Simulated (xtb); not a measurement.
Geometry relaxation, with input and output: CH$_{6}$GeN$_{2}$ (part 1 of 3)

System: CH$_{6}$GeN$_{2}$.
Method: GFN1-xTB (xtb 6.7.1).

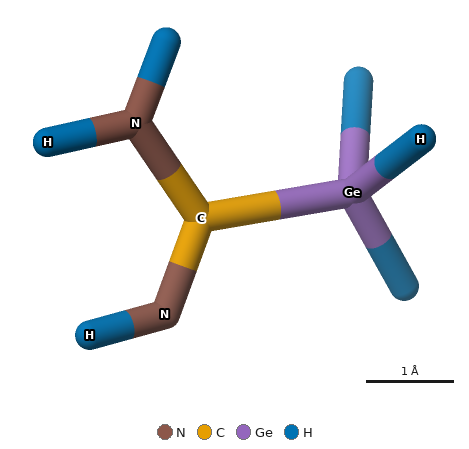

The input geometry (stick view, seen at a tilt). Sticks mark near contacts. Bond lengths as drawn: C–Ge 1.85 Å, C–N 1.18 to 1.45 Å, Ge–H 1.40 to 1.69 Å and H–N 0.98 to 1.08 Å.

**The input (coord)**
```
$coord
     -2.549202747598      1.467939253609     -1.127183838817  n
     -0.587496954885      0.653731855553     -0.439455810282  c
      1.663695982859      2.212207887793     -0.232625285941  n
     -0.503555320429     -2.599734024170      0.837167570470  ge
     -2.765935436831      3.255072146929     -1.595741431418  h
      1.513311577862      4.108548053855     -0.995526619714  h
      3.304790841268      1.438686293200      0.260649924370  h
     -2.678384425477     -4.038722673550      0.348919031651  h
      0.403286452256     -2.617440757958      3.502909728174  h
      1.889197001311     -4.258422232799     -0.466119845900  h
$end
```

Hardware: 1 thread of Intel Xeon @ 2.50GHz (Skylake/Cascade Lake), 189 GiB of memory available, shared host.

Run as:
```bash
xtb coord -o sloppy -c 0 --gfn1 | tee out.txt
```

**The program's output**
```
* xtb version 6.7.1
   ID    Z sym.   atoms
    1    7 n      1, 3
    2    6 c      2
    3   32 ge     4
    4    1 h      5-10

           -------------------------------------------------
          |                Calculation Setup                |
           -------------------------------------------------

          program call               : xtb coord -o sloppy -c 0 --gfn1
          coordinate file            : coord
          omp threads                :                     1

########################################################################
[WARNING] Please study the warnings concerning your input carefully
-1- prog_main_parseArguments: The use of '--gfn1' is discouraged, please use '--gfn 1' next time
########################################################################

           -------------------------------------------------
          |                 G F N 1 - x T B                 |
           -------------------------------------------------

      * Hamiltonian:
        H0-scaling (s, p, d)           1.850000    2.250000    2.000000
        zeta-weighting                 0.000000
      * Dispersion:
        s8                             2.400000
        a1                             0.630000
        a2                             5.000000
        s9                             0.000000
      * Repulsion:
        kExp                           1.500000
        rExp                           1.000000
      * Coulomb:
        alpha                          2.000000
        third order                    atomic
        anisotropic                    false
      * Halogen bond correction:
        rad-scale                      1.300000
        damping                        0.440000

          ...................................................
          :                      SETUP                      :
          :.................................................:
          :  # basis functions                  34          :
          :  # atomic orbitals                  33          :
          :  # shells                           21          :
          :  # electrons                        24          :
          :  # halogen bonds                     0          :
          :  max. iterations                   250          :
          :  Hamiltonian                  GFN1-xTB          :
          :  restarted?                      false          :
          :  GBSA solvation                  false          :
          :  PC potential                    false          :
          :  electronic temp.          300.0000000     K    :
          :  accuracy                    1.0000000          :
          :  -> integral cutoff          0.2500000E+02      :
          :  -> integral neglect         0.1000000E-07      :
          :  -> SCF convergence          0.1000000E-05 Eh   :
          :  -> wf. convergence          0.2000000E-04 e    :
          :  Broyden damping             0.4000000          :
          :  net charge                          0          :
          :  unpaired electrons                  0          :
          ...................................................

 iter      E             dE          RMSdq      gap      omega  full diag
   1    -13.4746386 -0.134746E+02  0.639E+00    4.32       0.0  T
   2    -13.5302085 -0.555699E-01  0.372E+00    3.87       1.0  T
   3    -13.5118377  0.183708E-01  0.167E+00    4.78       1.0  T
   4    -13.5424413 -0.306036E-01  0.322E-01    4.45       1.0  T
   5    -13.5430946 -0.653248E-03  0.112E-01    4.49       1.0  T
   6    -13.5432313 -0.136732E-03  0.347E-02    4.46       1.0  T
   7    -13.5432316 -0.245974E-06  0.142E-02    4.47       2.2  T
   8    -13.5432342 -0.261944E-05  0.256E-03    4.46      12.4  T
   9    -13.5432342 -0.410204E-07  0.949E-04    4.46      33.3  T
  10    -13.5432342 -0.820515E-08  0.655E-04    4.46      48.3  T
  11    -13.5432342 -0.852966E-08  0.575E-05    4.46     550.1  T
  12    -13.5432342 -0.561826E-10  0.714E-06    4.46    4428.1  T

   *** convergence criteria satisfied after 12 iterations ***

         #    Occupation            Energy/Eh            Energy/eV
      -------------------------------------------------------------
         1        2.0000           -0.7779487             -21.1691
       ...           ...                  ...                  ...
         6        2.0000           -0.5741329             -15.6230
         7        2.0000           -0.5221944             -14.2096
         8        2.0000           -0.4847704             -13.1913
         9        2.0000           -0.4819206             -13.1137
        10        2.0000           -0.4593429             -12.4994
        11        2.0000           -0.4250557             -11.5664
        12        2.0000           -0.4191556             -11.4058 (HOMO)
        13                         -0.2552165              -6.9448 (LUMO)
        14                         -0.2318932              -6.3101
        15                         -0.2242605              -6.1024
        16                         -0.1810755              -4.9273
        17                         -0.1581581              -4.3037
       ...                                ...                  ...
        33                          0.9681218              26.3439
      -------------------------------------------------------------
                  HL-Gap            0.1639390 Eh            4.4610 eV
             Fermi-level           -0.3371860 Eh           -9.1753 eV

 SCC (total)                   0 d,  0 h,  0 min,  0.018 sec
 SCC setup                      ...        0 min,  0.000 sec (  0.533%)
 Dispersion                     ...        0 min,  0.000 sec (  0.216%)
 classical contributions        ...        0 min,  0.000 sec (  0.102%)
 integral evaluation            ...        0 min,  0.005 sec ( 28.194%)
 iterations                     ...        0 min,  0.007 sec ( 37.905%)
 molecular gradient             ...        0 min,  0.006 sec ( 31.984%)
 printout                       ...        0 min,  0.000 sec (  0.957%)

         :::::::::::::::::::::::::::::::::::::::::::::::::::::
         ::                     SUMMARY                     ::
         :::::::::::::::::::::::::::::::::::::::::::::::::::::
         :: total energy             -13.362800632697 Eh    ::
         :: gradient norm              0.250969148068 Eh/a0 ::
         :: HOMO-LUMO gap              4.461008418726 eV    ::
         ::.................................................::
         :: SCC energy               -13.543234235474 Eh    ::
         :: -> electrostatic           0.049015702707 Eh    ::
         :: repulsion energy           0.183469147569 Eh    ::
         :: dispersion energy         -0.003035544793 Eh    ::
         :: halogen bond corr.         0.000000000000 Eh    ::
         :: add. restraining           0.000000000000 Eh    ::
         :: total charge              -0.000000000000 e     ::
         :::::::::::::::::::::::::::::::::::::::::::::::::::::

      -----------------------------------------------------------
     |                   =====================                   |
     |                        A N C O P T                        |
     |                   =====================                   |
     |               Approximate Normal Coordinate               |
     |                Rational Function Optimizer                |
      -----------------------------------------------------------
      -----------------------------------------------------------
     |                   =====================                   |
     |                        A N C O P T                        |
     |                   =====================                   |
     |               Approximate Normal Coordinate               |
     |                Rational Function Optimizer                |
      -----------------------------------------------------------

          ...................................................
          :                      SETUP                      :
          :.................................................:
          :   optimization level            sloppy          :
          :   max. optcycles                   200          :
          :   ANC micro-cycles                  20          :
          :   degrees of freedom                24          :
          :.................................................:
          :   RF solver                   davidson          :
          :   write xtbopt.log                true          :
          :   linear?                        false          :
          :   energy convergence         0.1000000E-03 Eh   :
          :   grad. convergence          0.6000000E-02 Eh/α :
          :   maxmium RF displ.          1.0000000          :
          :   Hlow (freq-cutoff)         0.1000000E-01      :
          :   Hmax (freq-cutoff)         5.0000000          :
          :   S6 in model hess.         20.0000000          :
          ...................................................

generating ANC from exact Hessian ...
Using Lindh-Hessian (1995)
 Shifting diagonal of input Hessian by    7.6549470630661275E-003
 Lowest  eigenvalues of input Hessian
    0.000000    0.000000    0.000000    0.000000    0.000000    0.000000
    0.010000    0.011854    0.015555    0.016106    0.020581    0.024467
    0.033689    0.043730    0.044706    0.063673    0.073907    0.126617
 Highest eigenvalues
    0.710661    0.919962    1.173111    1.469648    1.651570    2.412152

........................................................................
.............................. CYCLE    1 ..............................
........................................................................

 iter      E             dE          RMSdq      gap      omega  full diag
   1    -13.5432342 -0.135432E+02  0.113E-06    4.46       0.0  T
   2    -13.5432342 -0.888178E-14  0.592E-07    4.46   53446.8  T
   3    -13.5432342 -0.888178E-14  0.276E-07    4.46  100000.0  T
     SCC iter.                  ...        0 min,  0.001 sec
     gradient                   ...        0 min,  0.005 sec
 * total energy  :   -13.3628006 Eh     change       -0.4796163E-13 Eh
   gradient norm :     0.2509691 Eh/α   predicted     0.0000000E+00 (-100.00%)
   displ. norm   :     0.3105363 α      lambda       -0.5338945E-01
   maximum displ.:     0.1953307 α      in ANC's #16, #15, #19, ...

........................................................................
.............................. CYCLE    2 ..............................
........................................................................

 iter      E             dE          RMSdq      gap      omega  full diag
   1    -13.5418024 -0.135418E+02  0.360E-01    4.35       0.0  T
   2    -13.5432507 -0.144835E-02  0.199E-01    4.39       1.0  T
   3    -13.5434905 -0.239761E-03  0.815E-02    4.41       1.0  T
   4    -13.5434851  0.540740E-05  0.468E-02    4.40       1.0  T
   5    -13.5435115 -0.264679E-04  0.118E-02    4.41       2.7  T
   6    -13.5435116 -0.780229E-07  0.301E-03    4.41      10.5  T
   7    -13.5435117 -0.775413E-07  0.911E-04    4.41      34.7  T
   8    -13.5435117 -0.128892E-08  0.128E-04    4.41     246.8  T
   9    -13.5435117 -0.147590E-09  0.255E-05    4.41    1238.2  T
     SCC iter.                  ...        0 min,  0.004 sec
     gradient                   ...        0 min,  0.006 sec
 * total energy  :   -13.3965231 Eh     change       -0.3372250E-01 Eh
   gradient norm :     0.0734471 Eh/α   predicted    -0.2926897E-01 ( -13.21%)
   displ. norm   :     0.1856587 α      lambda       -0.7498812E-02
   maximum displ.:     0.0722360 α      in ANC's #5, #10, #15, ...

........................................................................
.............................. CYCLE    3 ..............................
........................................................................

 iter      E             dE          RMSdq      gap      omega  full diag
   1    -13.5480858 -0.135481E+02  0.158E-01    4.43       0.0  T
   2    -13.5483713 -0.285550E-03  0.988E-02    4.43       1.0  T
   3    -13.5484277 -0.563615E-04  0.357E-02    4.44       1.0  T
   4    -13.5484258  0.189916E-05  0.213E-02    4.44       1.5  T
   5    -13.5484295 -0.364678E-05  0.565E-03    4.44       5.6  T
   6    -13.5484296 -0.953597E-07  0.221E-03    4.44      14.3  T
   7    -13.5484296 -0.184363E-07  0.438E-04    4.44      72.1  T
   8    -13.5484296 -0.329493E-09  0.331E-05    4.44     956.6  T
   9    -13.5484296 -0.101448E-10  0.874E-06    4.44    3619.0  T
     SCC iter.                  ...        0 min,  0.003 sec
     gradient                   ...        0 min,  0.005 sec
 * total energy  :   -13.4003052 Eh     change       -0.3782086E-02 Eh
   gradient norm :     0.0286760 Eh/α   predicted    -0.3878645E-02 (   2.55%)
   displ. norm   :     0.1564363 α      lambda       -0.1881304E-02
   maximum displ.:     0.0790432 α      in ANC's #3, #2, #12, ...

........................................................................
.............................. CYCLE    4 ..............................
........................................................................

 iter      E             dE          RMSdq      gap      omega  full diag
   1    -13.5437320 -0.135437E+02  0.863E-02    4.43       0.0  T
   2    -13.5437768 -0.447867E-04  0.413E-02    4.44       1.0  T
   3    -13.5437840 -0.725346E-05  0.203E-02    4.44       1.6  T
   4    -13.5437869 -0.293286E-05  0.762E-03    4.44       4.2  T
   5    -13.5437876 -0.602924E-06  0.334E-03    4.44       9.5  T
   6    -13.5437876 -0.385188E-07  0.789E-04    4.44      40.1  T
   7    -13.5437876 -0.276905E-08  0.264E-04    4.44     119.6  T
   8    -13.5437876 -0.420481E-10  0.232E-05    4.44    1365.7  T
   9    -13.5437876 -0.435385E-11  0.352E-06    4.44    8978.1  T
     SCC iter.                  ...        0 min,  0.003 sec
     gradient                   ...        0 min,  0.005 sec
 * total energy  :   -13.4012203 Eh     change       -0.9150910E-03 Eh
   gradient norm :     0.0135305 Eh/α   predicted    -0.9636722E-03 (   5.31%)
   displ. norm   :     0.1232583 α      lambda       -0.6526066E-03
   maximum displ.:     0.0894943 α      in ANC's #4, #11, #6, ...

........................................................................
.............................. CYCLE    5 ..............................
........................................................................

 iter      E             dE          RMSdq      gap      omega  full diag
   1    -13.5423805 -0.135424E+02  0.567E-02    4.43       0.0  T
   2    -13.5423924 -0.118581E-04  0.277E-02    4.43       1.1  T
   3    -13.5423939 -0.148362E-05  0.163E-02    4.43       1.9  T
   4    -13.5423944 -0.562958E-06  0.365E-03    4.43       8.7  T
   5    -13.5423946 -0.142318E-06  0.170E-03    4.43      18.6  T
   6    -13.5423946 -0.243485E-07  0.507E-04    4.43      62.4  T
   7    -13.5423946 -0.375498E-08  0.115E-04    4.43     275.3  T
   8    -13.5423946 -0.352998E-10  0.975E-06    4.43    3242.7  T
     SCC iter.                  ...        0 min,  0.002 sec
     gradient                   ...        0 min,  0.005 sec
 * total energy  :   -13.4015652 Eh     change       -0.3449360E-03 Eh
   gradient norm :     0.0142721 Eh/α   predicted    -0.3312620E-03 (  -3.96%)
   displ. norm   :     0.0965523 α      lambda       -0.4248241E-03
   maximum displ.:     0.0456014 α      in ANC's #11, #4, #5, ...

........................................................................
.............................. CYCLE    6 ..............................
........................................................................

 iter      E             dE          RMSdq      gap      omega  full diag
   1    -13.5426760 -0.135427E+02  0.593E-02    4.45       0.0  T
   2    -13.5427045 -0.285108E-04  0.300E-02    4.45       1.1  T
   3    -13.5427100 -0.550884E-05  0.117E-02    4.45       2.7  T
   4    -13.5427101 -0.290637E-07  0.294E-03    4.45      10.8  T
   5    -13.5427101 -0.884742E-08  0.850E-04    4.45      37.2  T
   6    -13.5427101 -0.124489E-08  0.423E-04    4.45      74.7  T
   7    -13.5427101 -0.382356E-08  0.664E-05    4.45     476.2  T
   8    -13.5427101 -0.146532E-10  0.958E-06    4.45    3300.3  T
     SCC iter.                  ...        0 min,  0.002 sec
     gradient                   ...        0 min,  0.005 sec
 * total energy  :   -13.4018195 Eh     change       -0.2542191E-03 Eh
   gradient norm :     0.0091693 Eh/α   predicted    -0.2143926E-03 ( -15.67%)
   displ. norm   :     0.0801679 α      lambda       -0.2009509E-03
   maximum displ.:     0.0500122 α      in ANC's #2, #5, #9, ...
```

Run time: the xtb run behind this (10 atoms in its input) took 0.17 s of wall time on one thread of Intel Xeon at 2.5 GHz (Skylake/Cascade Lake). The machine was shared with other jobs.
